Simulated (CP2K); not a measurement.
**P2H4 (diphosphine): B3LYP/6-31G(d) (spherical functions)**

What is the vertical ionisation energy of P2H4 (diphosphine) at B3LYP/6-31G* (spherical functions)? 

The calculation is run with CP2K 2026.2.

6 further runs of the same task are left out: 5 that didn't finish, 1 set aside as unsound or not needed.

### 1 The molecule

The species is P2H4 (6 atoms), meant as a singlet with charge 0. As SMILES, `PP`. The shape is that of a PBE0-D4/def2-TZVP optimisation. This is one conformer, not always the lowest.

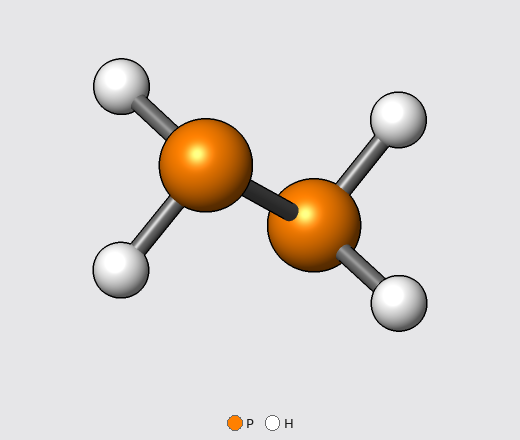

Viewed from a chosen angle; phosphorus orange, hydrogen white.

### 2 A single-point energy at B3LYP/6-31G(d) (spherical functions)

File job.inp:

```
&GLOBAL
    PROJECT job
    RUN_TYPE ENERGY
    PRINT_LEVEL MEDIUM
&END GLOBAL

&FORCE_EVAL
    METHOD Quickstep
    &DFT
        BASIS_SET_FILE_NAME ./6_31gs.basis
        POTENTIAL_FILE_NAME POTENTIAL
        &QS
            METHOD GAPW
            EPS_DEFAULT 1.0E-10
        &END QS
        ! plane-wave cutoff in Ry
        &MGRID
            CUTOFF 280
            REL_CUTOFF 50
            NGRIDS 4
        &END MGRID
        &POISSON
            PERIODIC NONE
            POISSON_SOLVER MULTIPOLE
        &END POISSON
        &SCF
            SCF_GUESS ATOMIC
            EPS_SCF 1.0E-07
            MAX_SCF 100
            ADDED_MOS 10
            &DIAGONALIZATION
                ALGORITHM STANDARD
            &END DIAGONALIZATION
            &MIXING
                METHOD DIRECT_P_MIXING
                ALPHA 0.4
            &END MIXING
        &END SCF
        ! exchange and correlation
        &XC
            &XC_FUNCTIONAL
                &HYB_GGA_XC_B3LYP
                &END HYB_GGA_XC_B3LYP
            &END XC_FUNCTIONAL
            ! exact exchange
            &HF
                FRACTION 0.2
                &SCREENING
                    EPS_SCHWARZ 1.0E-10
                &END SCREENING
                &MEMORY
                    MAX_MEMORY 1050
                &END MEMORY
            &END HF
        &END XC
        &PRINT
            &MOMENTS
                PERIODIC F
                REFERENCE COM
                MAX_MOMENT 1
            &END MOMENTS
            &MO ON
                ENERGIES T
                OCCUPATION_NUMBERS T
                NDIGITS 6
                &EACH
                    QS_SCF 0
                &END EACH
                ADD_LAST NUMERIC
            &END MO
            &LOWDIN ON
            &END LOWDIN
            &HIRSHFELD OFF
            &END HIRSHFELD
            &MO_MOLDEN ON
                NDIGITS 8
            &END MO_MOLDEN
        &END PRINT
    &END DFT
    ! structure
    &SUBSYS
        ! vacuum box
        &CELL
            ABC 8.1 10 9.2
            PERIODIC NONE
        &END CELL
        &COORD
            SCALED T
            P    0.54542593   0.39497000   0.49094022
            P    0.45526543   0.60476000   0.50837500
            H    0.43899383   0.34769000   0.60260326
            H    0.42972222   0.36056000   0.38087500
            H    0.56242593   0.65231000   0.39739674
            H    0.57027778   0.63881000   0.61912500
        &END COORD
        &KIND P
            BASIS_SET 6-31Gs
            POTENTIAL ALL
            LEBEDEV_GRID 194
            RADIAL_GRID 100
        &END KIND
        &KIND H
            BASIS_SET 6-31Gs
            POTENTIAL ALL
            LEBEDEV_GRID 194
            RADIAL_GRID 100
        &END KIND
    &END SUBSYS
&END FORCE_EVAL
```

The run is started by

```
OMP_NUM_THREADS=1 cp2k.psmp -i job.inp > job.out 2>&1
```

Log:

```text
CP2K| version string:                                       CP2K version 2026.2
 CP2K| Input file name                                                   job.inp

 GLOBAL| Basis set file name                                      ./6_31gs.basis
 GLOBAL| Potential file name                                           POTENTIAL
 GLOBAL| Coordinate file name                                      __STD_INPUT__
 GLOBAL| Method name                                                        CP2K
 GLOBAL| Project name                                                        job
 GLOBAL| Run type                                                         ENERGY
 GLOBAL| FFT library                                                       FFTW3
 GLOBAL| Diagonalization library                                       ScaLAPACK
 GLOBAL| Global print level                                               MEDIUM
 GLOBAL| Total number of message passing processes                             1
 GLOBAL| Number of threads for this process                                    1
 GLOBAL| CPU model name                                                  UNKNOWN

 CELL| Volume [angstrom^3]:                                           745.200000
 CELL| Vector a [angstrom]:       8.100     0.000     0.000   |a| =     8.100000
 CELL| Vector b [angstrom]:       0.000    10.000     0.000   |b| =    10.000000
 CELL| Vector c [angstrom]:       0.000     0.000     9.200   |c| =     9.200000
 CELL| Angle (b,c), alpha [degree]:                                    90.000000
 CELL| Angle (a,c), beta  [degree]:                                    90.000000
 CELL| Angle (a,b), gamma [degree]:                                    90.000000
 CELL| Numerically orthorhombic:                                             YES
 CELL| Periodicity                                                          NONE

 GENERATE|  Preliminary Number of Bonds generated:                             0
 GENERATE|  Achieved consistency in connectivity generation.

 PW_GRID| Information for grid number                                          1
 PW_GRID| Cutoff [a.u.]                                                     31.8
 PW_GRID| spherical cutoff:                                                   NO
 PW_GRID|   Bounds   1              0      49                Points:          50
 PW_GRID|   Bounds   2              0      49                Points:          50
 PW_GRID|   Bounds   3              0      49                Points:          50
 PW_GRID| Volume element (a.u.^3)  0.4023E-01     Volume (a.u.^3)      5028.8589
 PW_GRID| Grid span                                                    HALFSPACE

 DFT| Spin restricted Kohn-Sham (RKS) calculation                            RKS
 DFT| Multiplicity                                                             1
 DFT| Number of spin states                                                    1
 DFT| Charge                                                                   0
 DFT| Self-interaction correction (SIC)                                       NO
 DFT| Cutoffs: density                                              1.000000E-10
 DFT|          gradient                                             1.000000E-10
 DFT|          tau                                                  1.000000E-10
 DFT|          cutoff_smoothing_range                               0.000000E+00
 DFT| XC density smoothing                                                  NONE
 DFT| XC derivatives                                                          PW

 FUNCTIONAL| HYB_GGA_XC_B3LYP:
 FUNCTIONAL| {scale=1.000, spin-unpolarized}

[... 208 lines left out ...]
                  Iteration          Convergence                     Energy [au]
[... 7 lines left out ...]
 Energy components [Hartree]           Total Energy ::         -339.895205353511
                                        Band Energy ::         -193.736301344569
                                     Kinetic Energy ::          340.239838253115
                                   Potential Energy ::         -680.135043606626
[... 1 line left out ...]
                                        Core Energy ::         -471.249278890125
                                          XC Energy ::          -21.819266094632
                                     Coulomb Energy ::          153.173339631246
[... 22 lines left out ...]
                  Iteration          Convergence                     Energy [au]
[... 5 lines left out ...]
 Energy components [Hartree]           Total Energy ::           -0.441349659850
                                        Band Energy ::           -0.216801195853
                                     Kinetic Energy ::            0.454184052333
                                   Potential Energy ::           -0.895533712183
[... 1 line left out ...]
                                        Core Energy ::           -0.496336881879
                                          XC Energy ::           -0.243413638209
                                     Coulomb Energy ::            0.298400860238
[... 19 lines left out ...]
  Step     Update method      Time    Convergence         Total energy    Change
[... 1 line left out ...]
  Decoupling Energy:                                               0.0001011566
[... 2 lines left out ...]
  Decoupling Energy:                                               0.0000618250
[... 1 line left out ...]
  Decoupling Energy:                                               0.0000446553
[... 1 line left out ...]
  Decoupling Energy:                                               0.0000358145
[... 1 line left out ...]
  Decoupling Energy:                                               0.0000309285
[... 1 line left out ...]
  Decoupling Energy:                                               0.0000241881
[... 1 line left out ...]
  Decoupling Energy:                                               0.0000241891
[... 1 line left out ...]
  Decoupling Energy:                                               0.0000241826
[... 1 line left out ...]
  Decoupling Energy:                                               0.0000241833
[... 1 line left out ...]
  Decoupling Energy:                                               0.0000241835
[... 1 line left out ...]
  Decoupling Energy:                                               0.0000241838
[... 1 line left out ...]
  Decoupling Energy:                                               0.0000241836
[... 1 line left out ...]
  Decoupling Energy:                                               0.0000241836
[... 2 lines left out ...]
  *** SCF run converged in    13 steps ***

  Electronic density on regular grids:        -23.1788179836       10.8211820164
  Core density on regular grids:               34.0000000000        0.0000000000
  Hard and soft densities (Lebedev):          -41.0592956550      -30.2381135879
  Total Rho_soft + Rho1_hard - Rho1_soft      -34.0000000508
  Total charge density (r-space):              -0.0000000508
  Total Rho_soft + Rho0_soft (g-space):        -0.0000032952

  Overlap energy of the core charge distribution:               0.00000032606255
  Self energy of the core charge distribution:               -300.85737559883847
  Core Hamiltonian energy:                                   -385.40842864289328
  Hartree energy:                                              82.57372584026047
  Exchange-correlation energy:                                -11.67530609807315
  Hartree-Fock Exchange energy:                                -9.33078656138260

  GAPW| Exc from hard and soft atomic rho1:                   -27.00314755682131
  GAPW| local Eh = 1 center integrals:                        -33.38832791897866

  Total energy:                                              -685.08964621066457

 MO| EIGENVALUES AND OCCUPATION NUMBERS
 MO|
 MO|  Index      Eigenvalue [a.u.]        Eigenvalue [eV]             Occupation
 MO|      1             -77.064802           -2097.039901               2.000000
 MO|      2             -77.064777           -2097.039241               2.000000
 MO|      3              -6.553885            -178.340270               2.000000
[... 23 lines of this table left out ...]
 MO|     27               0.327271               8.905502               0.000000
 MO| Sum:                                                              34.000000
 MO| E(Fermi):           -0.240015 a.u.         -6.531137 eV
 MO| Band gap:            0.233290 a.u.          6.348142 eV

 !-----------------------------------------------------------------------------!
                     Mulliken Population Analysis

 #  Atom  Element  Kind  Atomic population                           Net charge
       1     P        1         15.063417                             -0.063417
       2     P        1         15.063413                             -0.063413
       3     H        2          0.968345                              0.031655
       4     H        2          0.968247                              0.031753
       5     H        2          0.968307                              0.031693
       6     H        2          0.968271                              0.031729
 # Total charge                             34.000000                 -0.000000

 !-----------------------------------------------------------------------------!

 LOWDIN POPULATION ANALYSIS

 #  Atom  Element  Kind  Atomic population                           Net charge
       1     P        1         15.064718                             -0.064718
       2     P        1         15.064717                             -0.064717
       3     H        2          0.967621                              0.032379
       4     H        2          0.967663                              0.032337
       5     H        2          0.967684                              0.032316
       6     H        2          0.967598                              0.032402
 # Total charge                             34.000000                  0.000000

 ELECTRIC/MAGNETIC MOMENTS
  Reference Point [Bohr]              7.65869075      9.44605355      8.68715134
  Charges
    Electronic=    -34.00000000    Core=    34.00000000    Total=    -0.00000000
  Dipoles are based on the traditional operator.
  Dipole moment [Debye]
    X=  0.2451616E-03 Y= -0.1902283E-03 Z=  0.4349252E-02  Total=      0.0043603

 ENERGY| Total FORCE_EVAL ( QS ) energy [hartree]           -685.089646210664569

 MEMORY| Estimated peak process memory [MiB]                                 472

 -------------------------------------------------------------------------------
 ----                             MULTIGRID INFO                            ----
 -------------------------------------------------------------------------------
 count for grid        1:           3731          cutoff [a.u.]          140.00
 count for grid        2:            458          cutoff [a.u.]           46.67
 count for grid        3:            131          cutoff [a.u.]           15.56
 count for grid        4:             31          cutoff [a.u.]            5.19
 total gridlevel count  :           4351

 -------------------------------------------------------------------------------
 -                                                                             -
 -                                T I M I N G                                  -
 -                                                                             -
 -------------------------------------------------------------------------------
 SUBROUTINE                       CALLS  ASD         SELF TIME        TOTAL TIME
                                MAXIMUM       AVERAGE  MAXIMUM  AVERAGE  MAXIMUM
 CP2K                                 1  1.0    0.010    0.010   16.205   16.205
 qs_energies                          1  2.0    0.000    0.000   15.967   15.967
 scf_env_do_scf                       1  3.0    0.000    0.000   15.850   15.850
 scf_env_do_scf_inner_loop           13  4.0    0.001    0.001   15.850   15.850
 qs_ks_update_qs_env                 13  5.0    0.000    0.000   15.044   15.044
 rebuild_ks_matrix                   13  6.0    0.000    0.000   15.043   15.043
 qs_ks_build_kohn_sham_matrix        13  7.0    0.002    0.002   15.043   15.043
 qs_vxc_create                       13  8.0    0.000    0.000    8.305    8.305
 xc_vxc_pw_create                    13  9.0    0.050    0.050    8.305    8.305
 xc_functional_eval                 169 10.1    0.001    0.001    7.678    7.678
 libxc_lda_eval                     169 11.1    7.675    7.675    7.678    7.678
 xc_rho_set_and_dset_create          13 10.0    0.037    0.037    6.876    6.876
 calculate_vxc_atom                  13  8.0    0.159    0.159    3.745    3.745
 fft_wrap_pw1pw2                    239 10.3    0.003    0.003    3.570    3.570
 fft_wrap_pw1pw2_140                158 11.7    0.030    0.030    3.463    3.463
 -------------------------------------------------------------------------------

 -------------------------------------------------------------------------------
```

Wall time 17 s (1 thread of Arm Neoverse V1, shared host); peak memory 0.46 GiB.

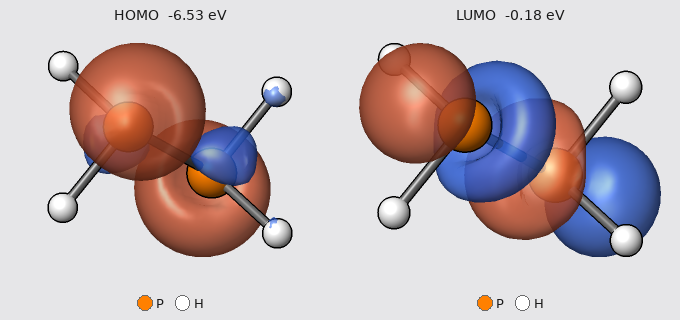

Frontier orbitals of this run, surfaces at ±0.2 Å^-3/2.

(Continued in part 2 of 2.)
